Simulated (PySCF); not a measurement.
**Run report: C7H12O, NMR shielding calculation**

- system: C7H12O
- method: GIAO PBE0/pcSseg-1 NMR shielding, non-relativistic, gas phase (PySCF 2.14.0)

The geometry comes from this level: PBE0-D3(BJ)/def2-SVP. Figures and captions count atoms from 1; the log counts them from 0 in places.

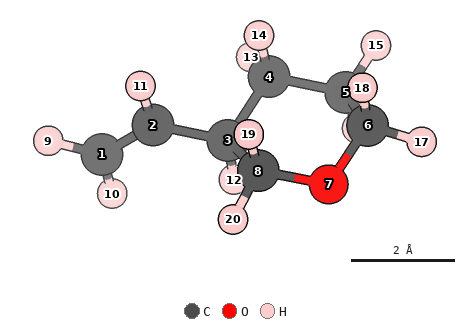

Fig. 1: The structure (ball-and-stick view, seen at a tilt; atoms are numbered from 1 in the order of the input). Bond lengths as drawn: C–C 1.33 to 1.53 Å, C–H 1.09 to 1.11 Å and C–O 1.40 Å.

Input file:
```
{"job": {"xc": "PBE0", "basis": "pcSseg-1", "kind": "nmr", "pop": true}, "charge": 0, "multiplicity": 1}
C     -3.047795    -0.572544    -0.388993
C     -1.777735    -0.874424    -0.114519
C     -0.603548     0.021364    -0.351569
C      0.165558     0.318984     0.941380
C      1.431340     1.114010     0.644481
C      2.244525     0.420859    -0.436612
O      1.485402     0.208462    -1.597697
C      0.360049    -0.593415    -1.373621
H     -3.859669    -1.277179    -0.190855
H     -3.322380     0.395762    -0.821185
H     -1.547079    -1.856939     0.321175
H     -0.960608     0.977013    -0.774257
H     -0.484339     0.851305     1.653624
H      0.437850    -0.639810     1.420851
H      2.042098     1.238107     1.553386
H      1.163350     2.124607     0.292386
H      3.113531     1.026090    -0.734617
H      2.628504    -0.548192    -0.050667
H      0.667704    -1.602316    -1.020092
H     -0.141907    -0.721065    -2.344056
```

The first line tells a small driver script what to run in PySCF; the rest is the geometry in Å.

Run on 1 CPU thread, shared host.

Command:
```bash
OMP_NUM_THREADS=1 python <driver script> task.json out
```

What the program printed:
```
coarse grid: 16128 points
cycle   1  E = -348.5721224129  dE =  9.725e-01  |g| = 5.833e-01  |ddm| = 3.871e+00
cycle   2  E = -348.5281174850  dE =  4.400e-02  |g| = 7.797e-01  |ddm| = 1.279e+00
cycle   3  E = -348.6432579362  dE = -1.151e-01  |g| = 9.688e-02  |ddm| = 8.265e-01
cycle   4  E = -348.6448779736  dE = -1.620e-03  |g| = 3.309e-02  |ddm| = 1.007e-01
cycle   5  E = -348.6451288377  dE = -2.509e-04  |g| = 8.400e-03  |ddm| = 3.608e-02
cycle   6  E = -348.6451406841  dE = -1.185e-05  |g| = 4.217e-03  |ddm| = 1.033e-02
cycle   7  E = -348.6451452192  dE = -4.535e-06  |g| = 5.582e-04  |ddm| = 3.535e-03
final grid: 154128 points
cycle   8  E = -348.7068835259  dE = -4.856e-05  |g| = 1.195e-02  |ddm| = 3.737e-02
cycle   9  E = -348.7068581983  dE =  2.533e-05  |g| = 1.679e-02  |ddm| = 2.122e-02
cycle  10  E = -348.7069134073  dE = -5.521e-05  |g| = 1.635e-03  |ddm| = 1.303e-02
cycle  11  E = -348.7069139804  dE = -5.731e-07  |g| = 2.949e-04  |ddm| = 1.658e-03
cycle  12  E = -348.7069139953  dE = -1.491e-08  |g| = 1.458e-04  |ddm| = 3.199e-04
cycle  13  E = -348.7069140002  dE = -4.960e-09  |g| = 4.048e-05  |ddm| = 1.431e-04
cycle  14  E = -348.7069140006  dE = -3.766e-10  |g| = 1.057e-05  |ddm| = 4.529e-05
```

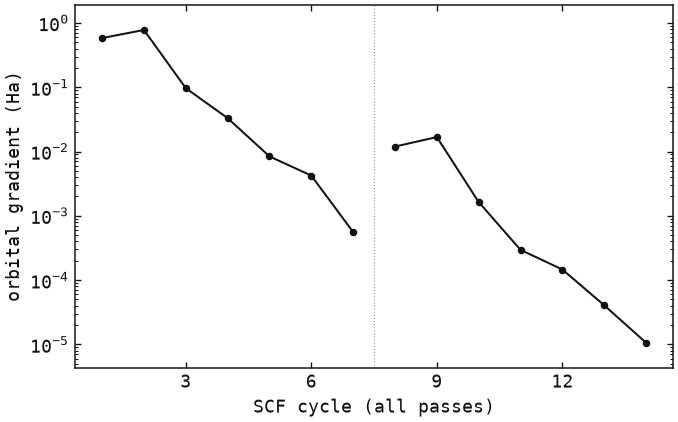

Fig. 2: Convergence of the self-consistent field: orbital gradient against the SCF cycle. The dotted line marks the change from a coarse to the final integration grid. The first 7 cycles use a coarse grid, the final grid takes over at cycle 8, and the field converges after 14 cycles in all.

```
converged SCF energy = -348.7069140006

GIAO shielding tensors (ppm)
atom      isotropic    diamagn.    paramagn.     s11        s22        s33       span
  0 C       60.631     253.370    -192.739    -53.146     81.042    153.998    207.144
  1 C       34.828     255.502    -220.674    -90.160     46.464    148.178    238.338
  2 C      138.799     248.448    -109.648    123.249    131.140    162.009     38.760
  3 C      151.712     247.581     -95.869    142.585    153.248    159.304     16.719
  4 C      156.867     248.020     -91.152    147.924    158.668    164.011     16.087
  5 C      115.950     244.413    -128.463     91.824    103.468    152.559     60.735
  6 O      287.765     395.039    -107.274    236.941    297.461    328.894     91.954
  7 C      110.719     245.446    -134.727     84.994     97.702    149.461     64.467
  8 H       26.010      27.735      -1.725     23.023     24.806     30.203      7.180
  9 H       25.814      30.988      -5.174     22.202     24.939     30.301      8.099
 10 H       25.638      31.309      -5.671     23.274     24.408     29.232      5.958
 11 H       29.334      34.125      -4.791     26.461     28.095     33.447      6.986
 12 H       29.640      31.530      -1.890     25.201     28.339     35.379     10.178
 13 H       30.211      32.204      -1.993     26.819     29.092     34.721      7.902
 14 H       30.069      29.508       0.562     25.884     27.465     36.860     10.976
 15 H       29.718      30.450      -0.731     26.001     27.663     35.490      9.489
 16 H       27.478      27.658      -0.179     23.149     26.292     32.994      9.844
 17 H       28.191      29.216      -1.026     23.648     27.371     33.552      9.904
 18 H       28.373      30.804      -2.431     23.790     28.645     32.682      8.892
 19 H       27.564      29.843      -2.279     23.189     27.801     31.703      8.514
```

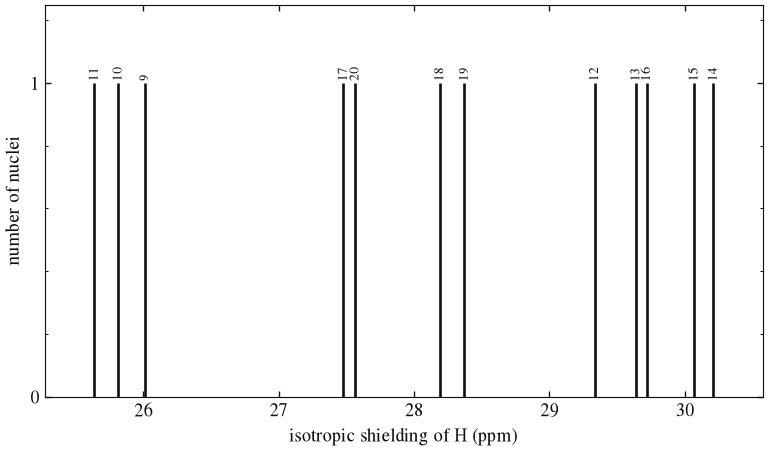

Fig. 3: Isotropic shieldings of the hydrogen nuclei in this fixed geometry, labelled by atom number; shielding grows to the right, so chemical shift grows to the left. The least shielded is H11 (25.6 ppm), the most shielded H14 (30.2 ppm).

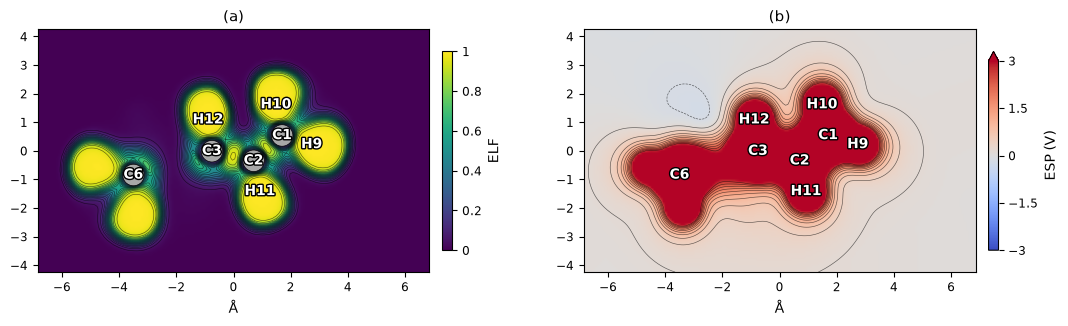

Fig. 4: (a) electron localisation function; (b) molecular electrostatic potential on the plane of atoms H9, C1 and H10. Grey discs, where drawn, cover atomic cores. The section cuts through C and H sites. C–C (1.33 Å): the ELF peaks at about 0.95 between the atoms; a double or triple bond. C–C (1.50 Å): the ELF peaks at about 0.95 between the atoms (a covalent bond). The potential has no marked negative region in this plane.

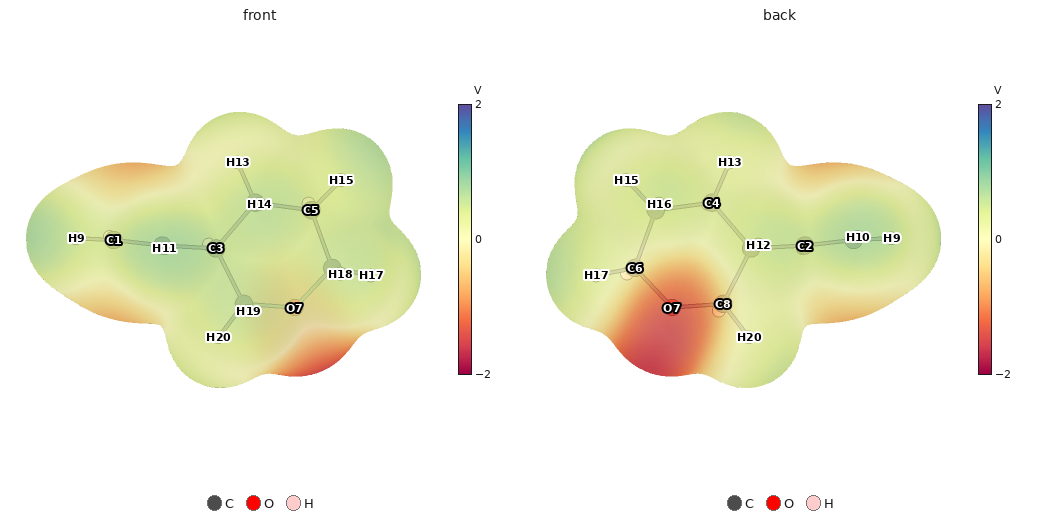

Fig. 5: The electrostatic potential painted on the density surface at 0.002 e/bohr³, seen face on and from behind; the colour scale runs from red (negative) to blue (positive).

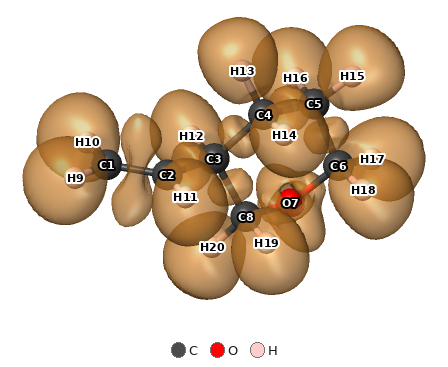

Fig. 6: Isosurface of the ELF at 0.75 (orange), seen at a tilt. Core shells and regions of very low density are left out. Profiles from the grid: C–C (1.33 Å): the ELF peaks at about 0.95 between the atoms (a multiple bond by its length, whose ELF region spreads away from the axis). C–O (1.40 Å): the ELF peaks at about 0.90 between the atoms (a polar covalent bond).

Summary:

```json
{"quantity": "outcome", "value": "converged"}
{"quantity": "total energy", "value": "−348.706914 hartree"}
{"quantity": "HOMO", "value": "−7.05 eV"}
{"quantity": "LUMO", "value": "0.22 eV"}
{"quantity": "dipole moment", "value": "1.33 D"}
{"quantity": "isotropic shielding, C", "value": "34.8 to 156.9 ppm"}
{"quantity": "isotropic shielding, O", "value": "287.8 ppm"}
{"quantity": "isotropic shielding, H", "value": "25.6 to 30.2 ppm"}
{"quantity": "wall time", "value": "38 s"}
{"quantity": "peak memory", "value": "1 GiB"}
```

Hardware: one thread of Arm Neoverse V2. The machine was shared with other jobs.
